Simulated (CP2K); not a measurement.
# CH4FOSi− (SMILES CO[SiH-]F) at PM6

What is the energy difference between two shapes of CH4FOSi− at PM6? 

Program for the calculation: CP2K 2026.2.

1 further run of the same task is left out (set aside as unsound or not needed).

**1. The system as given**

The species is CH4FOSi− (8 atoms), meant as a singlet with charge -1. SMILES: `CO[SiH-]F`. The coordinates come from a GFN2-xTB relaxation. This is one conformer, not always the lowest.

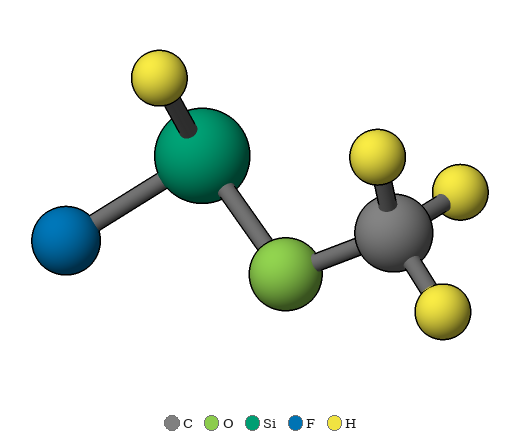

Viewed from a chosen angle; carbon grey, oxygen green, silicon teal, fluorine blue, hydrogen yellow.

**2. A single-point energy at PM6**

File calc.inp:

```
&GLOBAL
  PROJECT calc
  RUN_TYPE ENERGY
  PRINT_LEVEL MEDIUM
&END GLOBAL

&FORCE_EVAL
  METHOD Quickstep
  &DFT
    CHARGE -1
    &QS
      METHOD PM6
      EPS_DEFAULT 1.0E-10
      &SE
        &COULOMB
          CUTOFF [angstrom] 50
          RC_RANGE [angstrom] 0
        &END COULOMB
        &EXCHANGE
          CUTOFF [angstrom] 50
          RC_RANGE [angstrom] 0
        &END EXCHANGE
      &END SE
    &END QS
    &POISSON
      PERIODIC NONE
      POISSON_SOLVER ANALYTIC
    &END POISSON
    ! SCF settings
    &SCF
      SCF_GUESS ATOMIC
      EPS_SCF 1.0E-07
      MAX_SCF 50
      &OT
        MINIMIZER DIIS
        PRECONDITIONER FULL_ALL
      &END OT
      &OUTER_SCF
        EPS_SCF 1.0E-07
        MAX_SCF 10
      &END OUTER_SCF
    &END SCF
    ! extra output
    &PRINT
      &MOMENTS
        PERIODIC F
        REFERENCE COM
        MAX_MOMENT 1
      &END MOMENTS
      &MO_CUBES
        NLUMO 5
        NHOMO -1
        WRITE_CUBE F
      &END MO_CUBES
      &HIRSHFELD OFF
      &END HIRSHFELD
    &END PRINT
  &END DFT
  ! structure
  &SUBSYS
    ! box in angstrom
    &CELL
      ABC 15 16 14.1
      PERIODIC NONE
    &END CELL
    &COORD
      C     -0.585350     0.950970     0.066160
      O     -0.080160     0.012680    -0.751060
      Si     0.252850    -1.501710     0.046780
      F      1.198940    -2.125600    -1.212500
      H     -0.785390     1.880120    -0.491860
      H      0.096570     1.204420     0.902320
      H     -1.535860     0.626250     0.537600
      H      1.438390    -1.047120     0.902570
    &END COORD
    &TOPOLOGY
      &CENTER_COORDINATES
      &END CENTER_COORDINATES
    &END TOPOLOGY
  &END SUBSYS
&END FORCE_EVAL
```

Launch:

```
$ OMP_NUM_THREADS=1 cp2k.psmp -i calc.inp > calc.out 2>&1
```

Standard output:

```text
CP2K| version string:                                       CP2K version 2026.2
[...]
 GLOBAL| Method name                                                        CP2K
[...]
 GLOBAL| Run type                                                         ENERGY
[...]
                             - Atoms:                                          8
[...]
                             - Spherical basis functions:                     25
[...]
 Number of electrons:                                                         26
[...]
     1 OT DIIS     0.15E+00    0.0     0.30520029       -33.4629547937 -3.35E+01
[...]
     9 OT DIIS     0.15E+00    0.0     0.00000003       -37.2766314803 -1.09E-12
  *** SCF run converged in     9 steps ***
  Core-core repulsion energy [eV]:                           1394.16249109668706
  Core Hamiltonian energy [eV]:                             -1717.45906034660015
  Two-electron integral energy [eV]:                        -1382.10431767963291
  Electronic energy [eV]:                                   -2408.51121918641638
  Total energy [eV]:                                        -1014.34872808972955
  Atomic reference energy [eV]:                              1008.45250343668397
  Heat of formation [kcal/mol]:                              -135.97018141207033
[...]
 SE_DIPOLE| Moment [Debye]          0.60846567      -4.21498435      -1.46198234
 SE_DIPOLE| Derivative [a.u.]       0.00000000       0.00000000       0.00000000
 *** WARNING in qs_scf_post_se.F:140 :: Printing of MO cube files not ***
 *** implemented for Semi-Empirical method.                           ***
 ENERGY| Total FORCE_EVAL ( QS ) energy [hartree]            -37.276631480296174
[...]
```

Wall time 1.4 s (1 thread of Intel Xeon 6975P-C (Granite Rapids), shared host); peak memory 0.19 GiB.

**3. The distorted shape**

File run.inp:

```
&GLOBAL
   PROJECT run
   RUN_TYPE ENERGY
   PRINT_LEVEL MEDIUM
&END GLOBAL

&FORCE_EVAL
   METHOD QS
   &DFT
      CHARGE -1
      MULTIPLICITY 1
      &QS
         METHOD PM6
         EPS_DEFAULT 1.0E-10
         &SE
            &COULOMB
               CUTOFF [angstrom] 50
               RC_RANGE [angstrom] 0
            &END COULOMB
            &EXCHANGE
               CUTOFF [angstrom] 50
               RC_RANGE [angstrom] 0
            &END EXCHANGE
         &END SE
      &END QS
      &POISSON
         PERIODIC NONE
         POISSON_SOLVER ANALYTIC
      &END POISSON
      &SCF
         SCF_GUESS ATOMIC
         EPS_SCF 1.0E-07
         MAX_SCF 50
         &OT ON
            MINIMIZER DIIS
            PRECONDITIONER FULL_ALL
         &END OT
         &OUTER_SCF
            EPS_SCF 1.0E-07
            MAX_SCF 10
         &END OUTER_SCF
      &END SCF
      &PRINT
         &MOMENTS
            PERIODIC F
            REFERENCE COM
            MAX_MOMENT 1
         &END MOMENTS
         &MO_CUBES
            NLUMO 5
            NHOMO -1
            WRITE_CUBE F
         &END MO_CUBES
         &HIRSHFELD OFF
         &END HIRSHFELD
      &END PRINT
   &END DFT
   &SUBSYS
      &CELL
         ABC [angstrom] 14.9 16.1 14.2
         PERIODIC NONE
      &END CELL
      &COORD
         C     -0.540535     0.806665     0.003036
         O     -0.088035     0.050175    -0.915250
         Si     0.227828    -1.674493    -0.096639
         F      1.240654    -2.199679    -1.300491
         H     -0.807440     1.906430    -0.564515
         H      0.030581     1.338005     0.868385
         H     -1.557312     0.513206     0.499360
         H      1.342952    -1.123318     0.867491
      &END COORD
      &TOPOLOGY
         &CENTER_COORDINATES
         &END CENTER_COORDINATES
      &END TOPOLOGY
   &END SUBSYS
&END FORCE_EVAL
```

Launch:

```
$ OMP_NUM_THREADS=1 cp2k.psmp -i run.inp > run.out 2>&1
```

Standard output:

```text
CP2K| version string:                                       CP2K version 2026.2
[...]
 GLOBAL| Method name                                                        CP2K
[...]
 GLOBAL| Run type                                                         ENERGY
[...]
                             - Atoms:                                          8
[...]
                             - Spherical basis functions:                     25
[...]
 Number of electrons:                                                         26
[...]
     1 OT DIIS     0.15E+00    0.0     0.30100501       -33.5349081810 -3.35E+01
[...]
     8 OT DIIS     0.15E+00    0.0     0.00000006       -37.2405583373 -5.26E-13
  *** SCF run converged in     8 steps ***
  Core-core repulsion energy [eV]:                           1372.43732304824198
  Core Hamiltonian energy [eV]:                             -1711.14667041000371
  Two-electron integral energy [eV]:                        -1349.31556117205469
  Electronic energy [eV]:                                   -2385.80445099603139
  Total energy [eV]:                                        -1013.36712794778919
  Atomic reference energy [eV]:                              1008.45250343668397
  Heat of formation [kcal/mol]:                              -113.33394259359170
[...]
 SE_DIPOLE| Moment [Debye]          0.33292109      -2.82195540      -1.73077665
 SE_DIPOLE| Derivative [a.u.]       0.00000000       0.00000000       0.00000000
 *** WARNING in qs_scf_post_se.F:140 :: Printing of MO cube files not ***
 *** implemented for Semi-Empirical method.                           ***
 ENERGY| Total FORCE_EVAL ( QS ) energy [hartree]            -37.240558337264758
[...]
```

It took 1.3 s on 1 thread of Intel Xeon 6975P-C (Granite Rapids), shared host; peak memory 0.18 GiB.

**4. Outcome**

At PM6:

| quantity | value |
| --- | --- |
| first shape: total energy | -37.27663 Eh |
| first shape: heat of formation | -136.0 kcal/mol |
| distorted shape: total energy | -37.24056 Eh |
| distorted shape: heat of formation | -113.3 kcal/mol |
| energy change with the atoms displaced | 0.982 eV |

**Reading.** With the atoms displaced the energy rises by 0.98 eV (94.7 kJ/mol). The first shape isn't relaxed at this level, so the change isn't measured from a minimum.
